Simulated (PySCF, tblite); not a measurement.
**C₇H₁₃BS: geometry, infrared bands and NMR shifts**

Aim: predict the infrared bands and NMR shifts of C₇H₁₃BS (`[BH3-][S@+](C)[C@@H](C#C)CC=C`).

The runs use tblite 0.8.0 and PySCF 2.14.0, with density-fitted response routines of our own; the level of theory stands in each step. All values are computed, except where a source is named. Atoms are numbered from 0 throughout.

### 1 The starting structure

22 atoms, charge 0, multiplicity 1; geometry from: force field or distance geometry start.

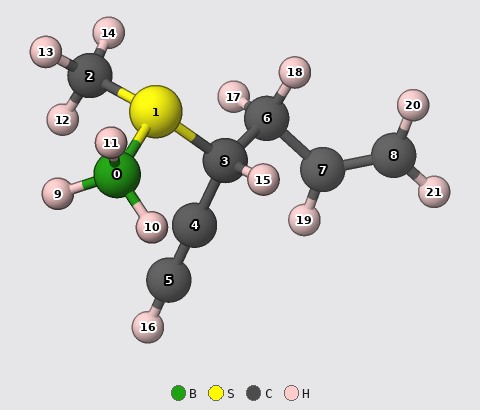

As it starts; boron green, sulfur yellow, carbon dark grey, hydrogen pink, atoms numbered.

### 2 Geometry optimisation with GFN2-xTB

What the job is given:

```
{"job": {"kind": "relax", "xc": "GFN2-xTB", "basis": "xTB"}, "charge": 0, "multiplicity": 1}
B     -2.578700    -0.805500     1.014100
S     -1.379500     0.579100     0.649400
C     -1.956200     1.656800    -0.582300
C      0.167700    -0.189800     0.298100
C      0.017500    -1.076300    -0.844300
C     -0.099600    -1.825300    -1.816800
C      1.303700     0.755700     0.045700
C      2.513200    -0.097500    -0.221600
C      3.602600    -0.028400     0.543900
H     -3.333500    -0.904100     0.076600
H     -2.062300    -1.854600     1.152700
H     -3.197300    -0.534100     1.991700
H     -2.096700     1.105100    -1.524100
H     -2.999000     1.975700    -0.288900
H     -1.343500     2.568100    -0.757700
H      0.391800    -0.845800     1.209300
H     -0.190100    -2.477000    -2.630800
H      1.144600     1.438000    -0.775700
H      1.475500     1.349200     0.976200
H      2.489000    -0.798900    -1.069200
H      3.645700     0.666500     1.398300
H      4.474600    -0.637800     0.353000
```

Launch:

```console
$ OMP_NUM_THREADS=1 python probes_run.py task.json out
```

One launch serves the whole session: the jobs run in the order shown.

Log:

```text
step      E/eV     max force
  0    -706.20728    3.790
  1    -706.30716   11.531
  2    -706.79300    2.100
  3    -706.87065    1.051
  4    -706.91417    0.513
  5    -706.94282    0.740
  6    -706.95810    0.316
  7    -706.96994    0.313
  8    -706.98305    0.485
  9    -706.99792    0.467
 10    -707.01301    0.319
 11    -707.02398    0.307
 12    -707.03150    0.284
 13    -707.03827    0.274
 14    -707.04456    0.201
 15    -707.04989    0.174
 16    -707.05413    0.149
 17    -707.05790    0.163
 18    -707.06230    0.201
 19    -707.06754    0.206
 20    -707.07256    0.149
 21    -707.07679    0.163
 22    -707.08085    0.159
 23    -707.08551    0.178
 24    -707.09066    0.202
 25    -707.09527    0.154
 26    -707.09893    0.146
 27    -707.10217    0.154
 28    -707.10550    0.126
 29    -707.10869    0.133
 30    -707.11149    0.142
 31    -707.11426    0.139
 32    -707.11726    0.141
 33    -707.11985    0.110
 34    -707.12144    0.077
 35    -707.12229    0.058
 36    -707.12299    0.056
 37    -707.12379    0.061
 38    -707.12473    0.069
 39    -707.12580    0.067
 40    -707.12698    0.083
 41    -707.12824    0.090
 42    -707.12950    0.075
 43    -707.13070    0.093
 44    -707.13185    0.085
 45    -707.13294    0.085
 46    -707.13392    0.067
 47    -707.13481    0.069
 48    -707.13577    0.100
 49    -707.13692    0.078
 50    -707.13826    0.069
 51    -707.13914    0.066
 52    -707.13992    0.065
 53    -707.14070    0.091
 54    -707.14181    0.086
 55    -707.14311    0.110
 56    -707.14464    0.119
 57    -707.14631    0.091
 58    -707.14797    0.121
 59    -707.14888    0.095
 60    -707.15032    0.124
 61    -707.15135    0.096
 62    -707.15346    0.068
 63    -707.15409    0.062
 64    -707.15506    0.059
 65    -707.15553    0.057
 66    -707.15624    0.073
 67    -707.15699    0.066
 68    -707.15778    0.074
 69    -707.15851    0.073
 70    -707.15926    0.092
 71    -707.16037    0.077
 72    -707.16133    0.070
 73    -707.16224    0.053
 74    -707.16289    0.059
 75    -707.16350    0.059
 76    -707.16423    0.069
 77    -707.16512    0.081
 78    -707.16597    0.082
 79    -707.16660    0.086
 80    -707.16699    0.066
 81    -707.16749    0.046
 82    -707.16799    0.033
 83    -707.16836    0.045
 84    -707.16864    0.045
 85    -707.16893    0.032
 86    -707.16928    0.039
 87    -707.16961    0.036
 88    -707.16980    0.035
 89    -707.16992    0.023
 90    -707.17002    0.017
 91    -707.17009    0.013
 92    -707.17012    0.012
 93    -707.17015    0.013
 94    -707.17019    0.014
 95    -707.17024    0.019
 96    -707.17031    0.019
 97    -707.17039    0.021
 98    -707.17047    0.024
 99    -707.17059    0.024
100    -707.17074    0.035
101    -707.17093    0.043
102    -707.17110    0.042
103    -707.17126    0.026
104    -707.17141    0.024
105    -707.17154    0.040
106    -707.17163    0.024
107    -707.17170    0.031
108    -707.17177    0.022
109    -707.17183    0.013
110    -707.17188    0.014
111    -707.17192    0.020
112    -707.17196    0.014
113    -707.17200    0.012
114    -707.17205    0.020
115    -707.17213    0.031
116    -707.17228    0.037
117    -707.17252    0.040
118    -707.17278    0.029
119    -707.17297    0.023
120    -707.17308    0.031
121    -707.17315    0.024
122    -707.17330    0.018
123    -707.17342    0.017
124    -707.17353    0.022
125    -707.17361    0.022
126    -707.17369    0.022
127    -707.17378    0.022
128    -707.17385    0.021
129    -707.17391    0.017
130    -707.17395    0.012
131    -707.17400    0.016
132    -707.17407    0.024
133    -707.17414    0.029
134    -707.17420    0.022
135    -707.17425    0.012
136    -707.17428    0.012
137    -707.17430    0.010
```

The steps of the relaxation: (not every step is listed)

| step | energy from step 0 (eV) | largest force (eV/Å) |
| --- | --- | --- |
| 0 | 0.0000 | 3.7896 |
| 1 | -0.0999 | 11.5309 |
| 2 | -0.5857 | 2.0996 |
| 3 | -0.6634 | 1.0511 |
| 4 | -0.7069 | 0.5131 |
| 5 | -0.7355 | 0.7396 |
| 6 | -0.7508 | 0.3157 |
| 7 | -0.7627 | 0.3129 |
| 8 | -0.7758 | 0.4854 |
| 20 | -0.8653 | 0.1487 |
| 32 | -0.9100 | 0.1411 |
| 44 | -0.9246 | 0.0849 |
| 56 | -0.9374 | 0.1186 |
| 68 | -0.9505 | 0.0743 |
| 80 | -0.9597 | 0.0660 |
| 92 | -0.9628 | 0.0124 |
| 104 | -0.9641 | 0.0241 |
| 116 | -0.9650 | 0.0372 |
| 128 | -0.9666 | 0.0206 |
| 132 | -0.9668 | 0.0237 |
| 133 | -0.9669 | 0.0286 |
| 134 | -0.9669 | 0.0221 |
| 135 | -0.9670 | 0.0117 |
| 136 | -0.9670 | 0.0119 |
| 137 | -0.9670 | 0.0099 |

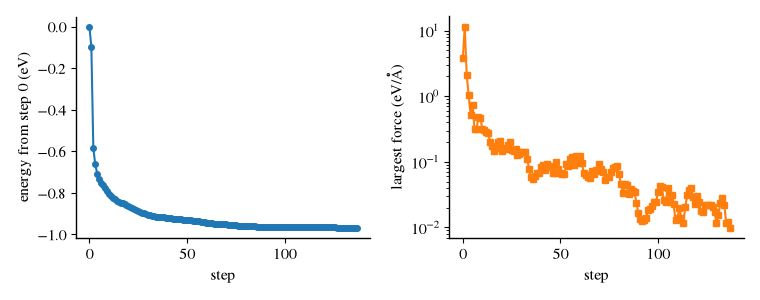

Energy and force, step by step.

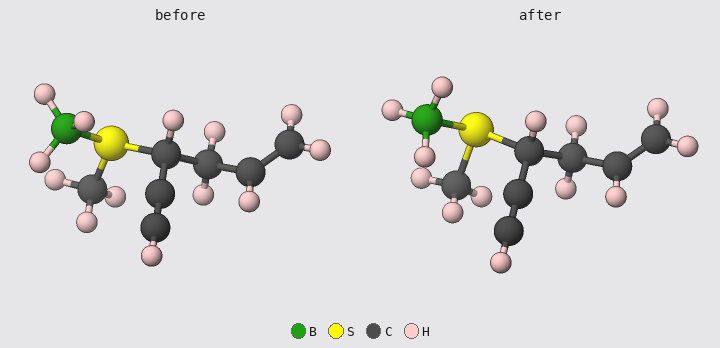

Before and after, at one scale.

Close pairs (by a distance rule), those that changed most:

| bond | before (Å) | after (Å) | change (Å) |
| --- | --- | --- | --- |
| S1–C3 | 1.763 | 1.867 | +0.104 |
| B0–S1 | 1.868 | 1.970 | +0.102 |
| S1–C2 | 1.735 | 1.817 | +0.082 |
| C3–H15 | 1.145 | 1.094 | -0.051 |
| C2–H13 | 1.129 | 1.085 | -0.044 |
| C3–C6 | 1.499 | 1.534 | +0.035 |
| C4–C5 | 1.233 | 1.198 | -0.035 |
| C2–H14 | 1.112 | 1.086 | -0.026 |

The next job starts from the end point, and lists it.

### 3 Harmonic vibrations with GFN2-xTB

What the job is given:

```
{"job": {"kind": "ir", "xc": "GFN2-xTB", "basis": "xTB"}, "charge": 0, "multiplicity": 1}
B     -2.653484    -0.817591     1.131296
S     -1.329300     0.623789     0.908750
C     -1.924395     1.428673    -0.607628
C      0.170065    -0.278482     0.258669
C     -0.126755    -0.969350    -0.966583
C     -0.381125    -1.483993    -2.018215
C      1.343518     0.697375     0.100528
C      2.614215    -0.044986    -0.179341
C      3.697313     0.033035     0.569685
H     -2.709098    -1.360689     0.077625
H     -2.204313    -1.479663     2.007442
H     -3.635704    -0.225890     1.436554
H     -2.007538     0.686014    -1.395549
H     -2.903287     1.835528    -0.376068
H     -1.246399     2.228058    -0.890459
H      0.383561    -1.001538     1.051371
H     -0.594871    -1.976439    -2.919727
H      1.132736     1.375796    -0.730870
H      1.443010     1.285365     1.013902
H      2.590816    -0.678699    -1.056145
H      3.737040     0.657972     1.447067
H      4.593586    -0.514898     0.335276
```

Log:

```text
mode    cm-1     km/mol
  1      38.0      3.72
  2      59.7      0.28
  3      66.4      0.20
  4     116.3      0.68
  5     131.1      0.75
  6     134.5      5.41
  7     156.5      0.25
  8     177.2      0.42
  9     182.5      2.07
 10     231.1      0.83
 11     255.2      2.00
 12     310.3      0.26
 13     399.1      0.20
 14     430.7      1.37
 15     452.1      4.14
 16     493.8      3.51
 17     595.2      5.51
 18     648.4     11.73
 19     668.1     21.41
 20     716.3     18.92
 21     745.9     10.69
 22     813.4      3.52
 23     828.2     16.59
 24     867.6      2.65
 25     901.5     13.67
 26     933.5     14.04
 27     951.1      2.33
 28     954.8      2.78
 29     988.4      9.78
 30    1025.6     19.87
 31    1083.2     16.65
 32    1095.5    270.80
 33    1113.3      6.29
 34    1147.2      1.17
 35    1182.7      3.84
 36    1224.8     37.98
 37    1233.4     29.64
 38    1265.0      1.06
 39    1274.0      1.42
 40    1303.5      5.68
 41    1308.5      0.23
 42    1413.2      2.59
 43    1433.2      8.97
 44    1440.7      5.80
 45    1463.9      1.64
 46    1718.5     12.44
 47    2275.4      1.82
 48    2493.1    154.41
 49    2497.4    185.95
 50    2502.3    142.99
 51    2940.0      1.51
 52    2961.6     25.96
 53    2999.0     18.55
 54    3035.0      2.95
 55    3047.7      5.48
 56    3063.6      8.12
 57    3063.9     17.93
 58    3100.3     21.42
 59    3130.4     42.38
 60    3395.6      8.50
```

The strongest bands and the atoms that carry them (share of the mass-weighted mode):

| cm⁻¹ | km/mol | atoms |
| --- | --- | --- |
| 1096 | 270.8 | H9 31 %, H11 26 %, H10 25 %, B0 11 % |
| 1225 | 38.0 | H9 55 %, H11 22 %, H10 17 % |
| 1233 | 29.6 | H10 46 %, H11 40 % |
| 2493 | 154.4 | H9 88 % |
| 2497 | 185.9 | H11 62 %, H10 26 % |
| 2502 | 143.0 | H10 67 %, H11 28 % |
| 2962 | 26.0 | H17 87 % |
| 3130 | 42.4 | H21 70 %, H20 18 % |

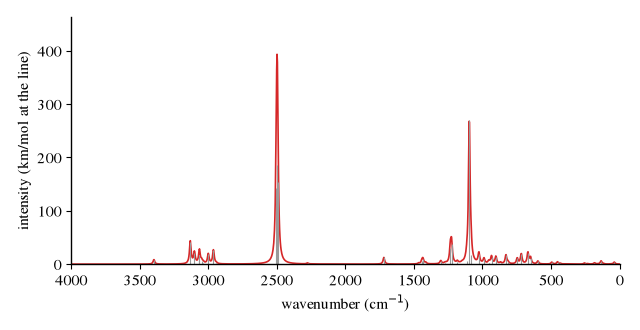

The infrared spectrum from these modes, unscaled. Lines are broadened to a width of 14 cm⁻¹ (Lorentzian).

### 4 Shielding tensors: PBE0/pcSseg-1

The job, as its differences from that of step 3:

```diff
@@ -1,2 +1,2 @@
-{"job": {"kind": "ir", "xc": "GFN2-xTB", "basis": "xTB"}, "charge": 0, "multiplicity": 1}
+{"job": {"kind": "nmr", "xc": "PBE0", "basis": "pcSseg-1"}, "charge": 0, "multiplicity": 1}
 B     -2.653484    -0.817591     1.131296
```

Method: GIAO PBE0/pcSseg-1 NMR shielding, non-relativistic, gas phase.

Log:

```text
coarse grid: 18376 points
cycle   1  E = -696.7696023158  dE =  9.828e-01  |g| = 5.448e-01  |ddm| = 4.230e+00
cycle   2  E = -696.7594047685  dE =  1.020e-02  |g| = 5.884e-01  |ddm| = 1.397e+00
cycle   3  E = -696.8524011467  dE = -9.300e-02  |g| = 1.433e-01  |ddm| = 7.773e-01
cycle   4  E = -696.8566657953  dE = -4.265e-03  |g| = 7.043e-02  |ddm| = 1.751e-01
cycle   5  E = -696.8578349186  dE = -1.169e-03  |g| = 1.527e-02  |ddm| = 6.171e-02
cycle   6  E = -696.8578903118  dE = -5.539e-05  |g| = 3.558e-03  |ddm| = 2.128e-02
cycle   7  E = -696.8578933131  dE = -3.001e-06  |g| = 1.104e-03  |ddm| = 4.753e-03
final grid: 171248 points
cycle   8  E = -696.9173018107  dE = -5.697e-05  |g| = 1.025e-02  |ddm| = 4.875e-02
cycle   9  E = -696.9172905023  dE =  1.131e-05  |g| = 1.229e-02  |ddm| = 2.139e-02
cycle  10  E = -696.9173287003  dE = -3.820e-05  |g| = 1.972e-03  |ddm| = 1.300e-02
cycle  11  E = -696.9173296327  dE = -9.324e-07  |g| = 5.432e-04  |ddm| = 1.971e-03
cycle  12  E = -696.9173296981  dE = -6.543e-08  |g| = 2.141e-04  |ddm| = 6.099e-04
cycle  13  E = -696.9173297089  dE = -1.078e-08  |g| = 7.125e-05  |ddm| = 2.114e-04
cycle  14  E = -696.9173297102  dE = -1.240e-09  |g| = 1.606e-05  |ddm| = 7.448e-05
cycle  15  E = -696.9173297102  dE = -6.503e-11  |g| = 2.925e-06  |ddm| = 1.983e-05
converged SCF energy = -696.9173297102

GIAO shielding tensors (ppm)
atom      isotropic    diamagn.    paramagn.     s11        s22        s33       span
  0 B      127.924     190.651     -62.727    112.761    115.604    155.406     42.645
  1 S      442.226    1057.585    -615.359    298.146    410.128    618.403    320.258
  2 C      162.410     254.040     -91.630    147.067    151.099    189.063     41.996
  3 C      136.783     250.753    -113.970    114.966    131.597    163.786     48.819
  4 C      104.601     266.465    -161.864      4.543     17.598    291.661    287.118
  5 C       99.975     259.369    -159.394     21.547     38.639    239.739    218.192
  6 C      141.702     248.351    -106.650    118.984    147.499    158.622     39.639
  7 C       43.103     255.458    -212.355    -79.472     50.462    158.318    237.790
  8 C       62.061     251.480    -189.418    -50.847     79.125    157.906    208.752
  9 H       29.786      30.394      -0.608     25.848     28.908     34.602      8.754
 10 H       29.981      30.178      -0.197     26.537     27.318     36.087      9.550
 11 H       30.008      30.495      -0.487     26.575     27.543     35.907      9.331
 12 H       29.091      31.727      -2.636     24.352     29.228     33.694      9.342
 13 H       29.667      29.497       0.170     24.729     26.668     37.604     12.875
 14 H       29.821      31.613      -1.792     24.303     27.454     37.707     13.405
 15 H       28.454      32.061      -3.607     25.078     27.046     33.238      8.161
 16 H       29.527      34.793      -5.265     23.915     24.881     39.786     15.871
 17 H       29.223      31.949      -2.726     24.942     30.754     31.973      7.031
 18 H       29.451      33.165      -3.715     24.337     29.597     34.418     10.081
 19 H       25.270      30.592      -5.321     22.091     23.239     30.480      8.389
 20 H       26.167      30.231      -4.063     22.484     25.234     30.784      8.299
 21 H       26.204      27.125      -0.921     23.181     24.969     30.462      7.281
```

Run time: 95 s. Hardware: 1 thread of Arm Neoverse N1, shared host; peak memory 1 GiB.

The references, computed at this level on geometries of the same kind, shield at (ppm): ¹H TMS 31.72, ¹³C TMS 186.9, ¹¹B BF3·OEt2 100.1, ³³S CS2 504. Their shielding less the atom's gives the shift. The references are single molecules in the gas phase. Atoms listed in one row are averaged.

| atoms | environment | σ (ppm) | δ (ppm) | δ scaled to CDCl3 |
| --- | --- | --- | --- | --- |
| C7 | alkene CH | 43.1 | 143.8 | 138.5 |
| C8 | terminal =CH2 carbon | 62.1 | 124.9 | 120.0 |
| C5 | terminal alkyne carbon | 100.0 | 86.9 | 82.9 |
| C4 | alkyne carbon | 104.6 | 82.3 | 78.4 |
| C3 | propargylic sp3 CH bonded to S | 136.8 | 50.1 | 42.6 |
| C6 | allylic sp3 CH2 | 141.7 | 45.2 | 42.2 |
| C2 | methyl carbon bonded to S | 162.4 | 24.5 | 17.6 |
| H19 | hydrogen on an alkene CH | 25.27 | 6.45 | 6.18 |
| H20 | hydrogen on a terminal =CH2 carbon | 26.17 | 5.55 | 5.34 |
| H21 | hydrogen on a terminal =CH2 carbon | 26.20 | 5.51 | 5.30 |
| H15 | hydrogen on a propargylic sp3 CH bonded to S | 28.45 | 3.26 | 3.18 |
| H17 | hydrogen on an allylic sp3 CH2 | 29.22 | 2.49 | 2.46 |
| H18 | hydrogen on an allylic sp3 CH2 | 29.45 | 2.27 | 2.24 |
| H12, H13, H14 | hydrogen on a methyl carbon bonded to S | 29.53 | 2.19 | 2.17 |
| H16 | hydrogen on a terminal alkyne carbon | 29.53 | 2.19 | 2.17 |
| H9, H10, H11 | hydrogen on a boron bonded to S | 29.92 | 1.79 | – |
| B0 | boron bonded to S, 3 H | 127.9 | -27.9 | – |
| S1 | sulfur bonded to 2 C, B | 442 | 62 | – |

The scaled column applies a straight-line fit of computed shieldings to shifts measured in CDCl3, with any fitted terms for Cl, Br or S neighbours (root-mean-square error 0.16 ppm for H, 1.9 ppm for C).

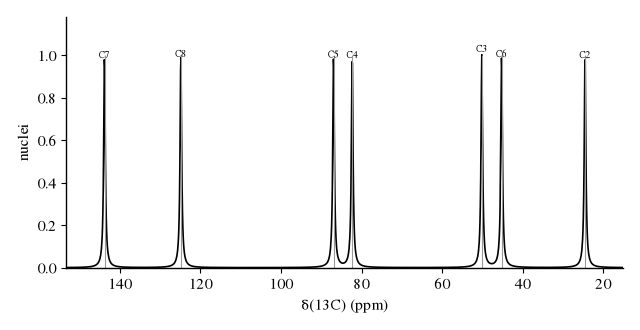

¹³C lines at the computed shifts, without couplings. Lines are broadened to a width of 0.48 ppm (Lorentzian).

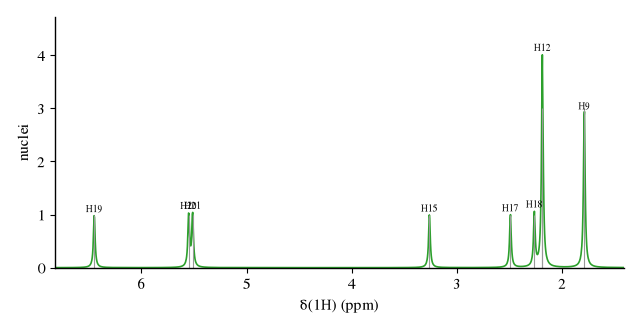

¹H lines at the computed shifts, without couplings. Lines are broadened to a width of 0.02 ppm (Lorentzian).

The run also stored atomic charges by several schemes (e):

| atoms | Mulliken | IAO | Hirshfeld | ESP fit |
| --- | --- | --- | --- | --- |
| B0 | -0.16 | -0.53 | -0.13 | -0.19 |
| S1 | 0.11 | 0.52 | 0.26 | 0.09 |
| C2 | -0.36 | -0.51 | -0.10 | -0.50 |
| C3 | -0.40 | -0.19 | 0.00 | 0.03 |
| C4 | 0.31 | -0.04 | -0.02 | -0.14 |
| C5 | -0.34 | -0.22 | -0.08 | -0.27 |
| C6 | -0.10 | -0.25 | -0.07 | -0.24 |
| C7 | -0.23 | -0.14 | -0.04 | -0.04 |
| C8 | -0.13 | -0.31 | -0.10 | -0.50 |

IAO charges:

B0 -0.53; S1 0.52; C2 -0.51; C3 -0.19; C4 -0.04; C5 -0.22; C6 -0.25; C7 -0.14; C8 -0.31; H9 -0.01; H10 0.00; H11 0.00; H12 0.18; H13 0.18; H14 0.16; H15 0.19; H16 0.21; H17 0.15; H18 0.15; H19 0.15; H20 0.15; H21 0.16

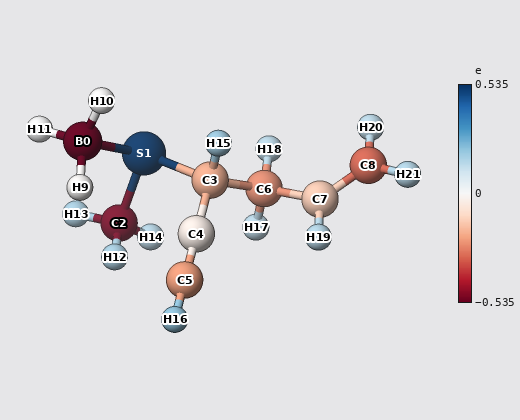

IAO charges, as colours on the atoms.

Mayer bond orders: B0–S1 0.63, S1–C2 0.97, S1–C3 0.96, C3–C4 0.96, C4–C5 2.53, C3–C6 0.97, C6–C7 1.04, C7–C8 2.00.

### 5 Results

| quantity | value |
| --- | --- |
| strongest single infrared mode (GFN2-xTB) | 1096 cm⁻¹, 271 km/mol |
| zero-point energy (GFN2-xTB) | 109.3 kcal/mol |
| ¹³C shifts against TMS (PBE0/pcSseg-1) | 143.8, 124.9, 86.9, 82.3, 50.1, 45.2, 24.5 ppm |
| ¹H shifts against TMS (PBE0/pcSseg-1, means over atoms taken as alike) | 6.45, 5.55, 5.51, 3.26, 2.49, 2.27, 2.19, 2.19, 1.79 ppm |
| ¹¹B shifts against BF3·OEt2 (PBE0/pcSseg-1) | -27.9 ppm |
| ³³S shifts against CS2 (PBE0/pcSseg-1) | 62 ppm |

Relaxing lowered the energy by 0.967 eV in 137 steps; the close pair that moved most is S1–C3, from 1.763 to 1.867 Å. No mode is imaginary among the 60: a minimum at this level. The strongest single mode, at 1096 cm⁻¹, moves mainly H9, H11 and H10. GFN2-xTB is a fitted tight-binding method: band positions and strengths are rough. Its intensities can rank the bands wrongly. C7 (alkene CH) lies farthest downfield among carbon, at 143.8 ppm; as expected for a trigonal carbon in a double bond. H19 (hydrogen on an alkene CH) lies farthest downfield among hydrogen, at 6.45 ppm; attached to an sp2 carbon and in the plane of the double bond. At PBE0/pcSseg-1: Shielding is most anisotropic at S1 (span 320 ppm, paramagnetic term -615 ppm).
